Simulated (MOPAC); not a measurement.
**MNDO run of CH5Si (SMILES [CH2][SiH3])**

What is the vertical ionisation energy of CH5Si at MNDO? 

Program for the calculation: MOPAC 23.2.5.

10 further runs of the same task are left out: 10 set aside as unsound or not needed.

## (1) The system as given

CH5Si has 7 atoms, charge 0, and is taken as a doublet. SMILES: `[CH2][SiH3]`. Geometry: optimised at MNDO.

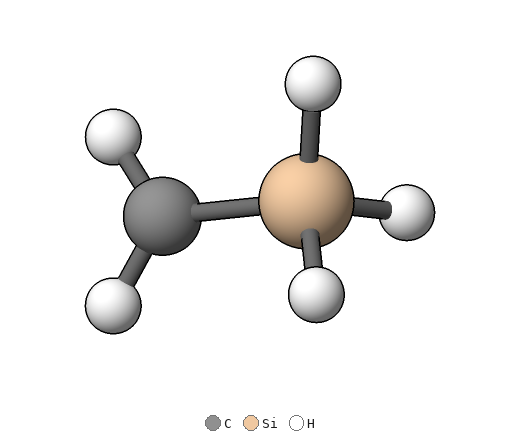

Viewed from a chosen angle; carbon grey, silicon light orange, hydrogen white.

## (2) Vibrational wavenumbers at MNDO

input.mop

```
MNDO FORCE UHF DOUBLET THERMO(298,398,100) THREADS=1 AUX(PRECISION=6)
CH5Si

C     -0.171239 +1    -1.041705 +1     0.035261 +1
Si     0.118414 +1     0.688250 +1    -0.031245 +1
H     -1.125470 +1    -1.481486 +1     0.305702 +1
H      0.582548 +1    -1.787313 +1    -0.194815 +1
H     -0.204444 +1     1.164350 +1    -1.285381 +1
H     -0.656389 +1     1.338577 +1     0.906520 +1
H      1.446642 +1     0.960968 +1     0.221743 +1
```

The run is started by

```bash
mopac input.mop
```

input.out:

```text
MOPAC v23.2.5
MNDO CALCULATION RESULTS
[...]
           Empirical Formula: C H5 Si  =     7 atoms
      MOLECULAR POINT GROUP   :   Cs
[...]
 DIPOLE           X         Y         Z       TOTAL
 POINT-CHG.     0.505    -0.001     0.005     0.505
 HYBRID        -0.783     0.000    -0.003     0.783
 SUM           -0.278    -0.000     0.002     0.278
          GRADIENT NORM =   0.00870
[...]
         ENERGY IS NOT MEANINGFULL. ZERO POINT ENERGY PRINTED
[...]
 FREQUENCY           -29.08         C 1 -- H 3         +31.6% (-99.9%)      0.0%
[...]
 FREQUENCY           616.44         C 1 -- H 4         +26.1% ( 77.1%)      1.1%
[...]
 FREQUENCY          2347.69         Si2 -- H 7         +50.1% ( 71.7%)     99.0%
[...]
 FREQUENCY          2382.97         Si2 -- H 6         +38.4% ( 60.8%)     98.4%
[...]
 FREQUENCY          3399.65         C 1 -- H 3         +49.5% ( 72.1%)     97.3%
[...]
 FREQUENCY          3425.85         C 1 -- H 3         +49.8% ( 69.6%)     96.9%
[...]
   TEMP. (K)   PARTITION FUNCTION   H.O.F.    ENTHALPY  HEAT CAPACITY ENTROPY
                                   KCAL/MOL   CAL/MOLE    CAL/K/MOL  CAL/K/MOL
 298.00  VIB.     0.9182D+01                   949.5401     7.0836     7.5925
         ROT.     0.7725D+04                   888.2803     2.9808    20.7707
         INT.     0.7093D+05                  1837.8204    10.0644    28.3633
         TRA.     0.2932D+27                  1480.4672     4.9680    37.3446
         TOT.                       15.567    3318.2876    15.0324    65.7078
 298.00  VIB.     0.9182D+01                   949.5401     7.0836     7.5925
         ROT.     0.7725D+04                   888.2803     2.9808    20.7707
[...]
           FORCE CONSTANT IN CARTESIAN COORDINATES (Millidynes/A)
    ATOM   CHEMICAL       X               Y               Z
   NUMBER   SYMBOL  FORCE CONSTANT  FORCE CONSTANT  FORCE CONSTANT
      1       C        8.371703        8.845847        1.476345
      2      Si        6.165922        5.327083        5.133297
      3       H        2.407824        4.712192        0.164942
      4       H        2.408180        4.711706        0.165071
      5       H        0.683841        0.329225        2.853579
      6       H        0.693351        2.211134        0.937724
      7       H        0.693244        2.224904        0.924061
[...]
 * JOB ENDED NORMALLY *
[...]
```

Wall time 0.1 s (1 thread of Arm Neoverse N1, shared host).

## (3) The singlet cation: a single-point energy at MNDO

job.mop

```
CHARGE=1 1SCF DISP MNDO AUX(PRECISION=6) THREADS=1
CH5Si, MNDO

C -0.171239 1 -1.041705 1 0.035261 1
Si 0.118414 1 0.688250 1 -0.031245 1
H -1.125470 1 -1.481486 1 0.305702 1
H 0.582548 1 -1.787313 1 -0.194815 1
H -0.204444 1 1.164350 1 -1.285381 1
H -0.656389 1 1.338577 1 0.906520 1
H 1.446642 1 0.960968 1 0.221743 1
```

The run is started by

```bash
mopac job.mop
```

job.out:

```text
MOPAC v23.2.5
MNDO CALCULATION RESULTS

 *  MNDO       - The MNDO Hamiltonian to be used
 *
 *
 *
 *                 CHARGE ON SYSTEM = +1
 *
 *
 *
 *  1SCF       - DO 1 SCF AND THEN STOP
 *  THREADS=1  - MULTI-THREADING NOT USED
 *  AUX        - OUTPUT AUXILIARY INFORMATION
 *  DISP       - PRINT DISPERSION AND HYDROGEN BOND ENERGIES
CHARGE=1 1SCF DISP MNDO AUX(PRECISION=6) THREADS=1
 CH5Si, MNDO

   ATOM   CHEMICAL          X               Y               Z
  NUMBER   SYMBOL      (ANGSTROMS)     (ANGSTROMS)     (ANGSTROMS)

     1       C         -0.17123900  *  -1.04170500  *   0.03526100  *
     2      Si          0.11841400  *   0.68825000  *  -0.03124500  *
     3       H         -1.12547000  *  -1.48148600  *   0.30570200  *
     4       H          0.58254800  *  -1.78731300  *  -0.19481500  *
     5       H         -0.20444400  *   1.16435000  *  -1.28538100  *
     6       H         -0.65638900  *   1.33857700  *   0.90652000  *
     7       H          1.44664200  *   0.96096800  *   0.22174300  *

          CARTESIAN COORDINATES

    NO.       ATOM           X           Y           Z

     1         C         -0.1712     -1.0417      0.0353
     2        Si          0.1184      0.6883     -0.0312
     3         H         -1.1255     -1.4815      0.3057
     4         H          0.5825     -1.7873     -0.1948
     5         H         -0.2044      1.1643     -1.2854
     6         H         -0.6564      1.3386      0.9065
     7         H          1.4466      0.9610      0.2217

           Empirical Formula: C H5 Si  =     7 atoms

      MOLECULAR POINT GROUP   :   Cs

      RHF CALCULATION, NO. OF DOUBLY OCCUPIED LEVELS = 6

 -------------------------------------------------------------------------------
 CHARGE=1 1SCF DISP MNDO AUX(PRECISION=6) THREADS=1
 CH5Si, MNDO

     1SCF WAS SPECIFIED, SO BFGS WAS NOT USED
     SCF FIELD WAS ACHIEVED

                              MNDO CALCULATION

          FINAL HEAT OF FORMATION =        235.07097 KCAL/MOL =     983.53694 KJ/MOL

          TOTAL ENERGY            =      -6366.67771 KCAL/MOL = ELECTRONIC ENERGY + CORE-CORE REPULSION
          ENERGY OF ATOMS         =       6601.74868 KCAL/MOL
                              SUM =        235.07097 KCAL/MOL
          DISPERSION ENERGY       =          0.00000 KCAL/MOL
                              SUM =        235.07097 KCAL/MOL = FINAL HEAT OF FORMATION

          TOTAL ENERGY            =       -276.08528 EV
          ELECTRONIC ENERGY       =       -716.78339 EV
          CORE-CORE REPULSION     =        440.69811 EV
          COSMO AREA              =         95.22 SQUARE ANGSTROMS
          COSMO VOLUME            =         81.47 CUBIC ANGSTROMS

          IONIZATION POTENTIAL    =         17.251476 EV
          HOMO LUMO ENERGIES (EV) =        -17.251 -8.969
          NO. OF FILLED LEVELS    =          6
          MOLECULAR WEIGHT        =         45.1360         POINT GROUP:  Cs

          MOLECULAR DIMENSIONS (Angstroms)

            Atom       Atom       Distance
            H     7    H     3     3.54801
            H     4    H     6     3.31843
            H     6    H     5     1.90645

          SCF CALCULATIONS        =          1

          WALL-CLOCK TIME         =      0.012 SECONDS
          COMPUTATION TIME        =      0.010 SECONDS

   ATOM   CHEMICAL          X               Y               Z
  NUMBER   SYMBOL      (ANGSTROMS)     (ANGSTROMS)     (ANGSTROMS)

     1       C         -0.17123900  *  -1.04170500  *   0.03526100  *
     2      Si          0.11841400  *   0.68825000  *  -0.03124500  *
     3       H         -1.12547000  *  -1.48148600  *   0.30570200  *
     4       H          0.58254800  *  -1.78731300  *  -0.19481500  *
     5       H         -0.20444400  *   1.16435000  *  -1.28538100  *
     6       H         -0.65638900  *   1.33857700  *   0.90652000  *
     7       H          1.44664200  *   0.96096800  *   0.22174300  *

                             CARTESIAN COORDINATES

   1    C       -0.171239000    -1.041705000     0.035261000
   2   Si        0.118414000     0.688250000    -0.031245000
   3    H       -1.125470000    -1.481486000     0.305702000
   4    H        0.582548000    -1.787313000    -0.194815000
   5    H       -0.204444000     1.164350000    -1.285381000
   6    H       -0.656389000     1.338577000     0.906520000
   7    H        1.446642000     0.960968000     0.221743000

           Empirical Formula: C H5 Si  =     7 atoms

      MOLECULAR POINT GROUP   :   Cs

                  EIGENVALUES
 -38.04153 -25.13457 -22.25539 -19.56215 -17.50939 -17.25148  -8.96923  -4.32260
  -3.74425  -3.16721  -2.92243  -2.56165  -2.03489

              NET ATOMIC CHARGES AND DIPOLE CONTRIBUTIONS

  ATOM NO.   TYPE          CHARGE      No. of ELECS.   s-Pop       p-Pop
    1          C           0.189531        3.8105     1.41910     2.39137
    2         Si           1.384016        2.6160     1.02751     1.58848
    3          H           0.103564        0.8964     0.89644
    4          H           0.103808        0.8962     0.89619
    5          H          -0.237565        1.2376     1.23756
    6          H          -0.270526        1.2705     1.27053
    7          H          -0.272828        1.2728     1.27283
 DIPOLE           X         Y         Z       TOTAL
 POINT-CHG.    -0.587    -3.075    -0.069     3.131
 HYBRID        -0.184    -1.079     0.034     1.095
 SUM           -0.772    -4.154    -0.035     4.225

          ATOMIC ORBITAL ELECTRON POPULATIONS

     Atom    s        px        py        pz
    1  C   1.41910   0.96204   1.27504   0.15429
    2 Si   1.02751   0.58513   0.41415   0.58920
    3  H   0.89644
    4  H   0.89619
    5  H   1.23756
    6  H   1.27053
    7  H   1.27283

 *                    *
 * JOB ENDED NORMALLY *
 *                    *

 TOTAL JOB TIME:             0.02 SECONDS

 == MOPAC DONE ==
```

Wall time 0.04 s (1 thread of Arm Neoverse N1, shared host).

## (4) Outcome

Level: MNDO.

| quantity | value |
| --- | --- |
| run 2, MNDO: heat of formation | 15.6 kcal/mol |
| run 2, MNDO: lowest harmonic wavenumber | 29i cm⁻¹ (imaginary) |
| run 2, MNDO: highest harmonic wavenumber | 3426 cm⁻¹ |
| singlet cation: total energy | -10.14595 Eh |
| singlet cation: HOMO energy | -17.25 eV |
| singlet cation: LUMO energy | -8.97 eV |
| singlet cation: HOMO–LUMO gap | 8.28 eV |
| singlet cation: heat of formation | 235.1 kcal/mol |
| vertical ionisation energy (to the singlet cation) | 9.519 eV |

The vertical ionisation energy comes to 9.52 eV (918 kJ/mol). Only the singlet of the ionised species was computed; a triplet could lie lower. 1 mode is imaginary (lowest 29i cm⁻¹); so small a value may be numerical noise or a very soft motion.
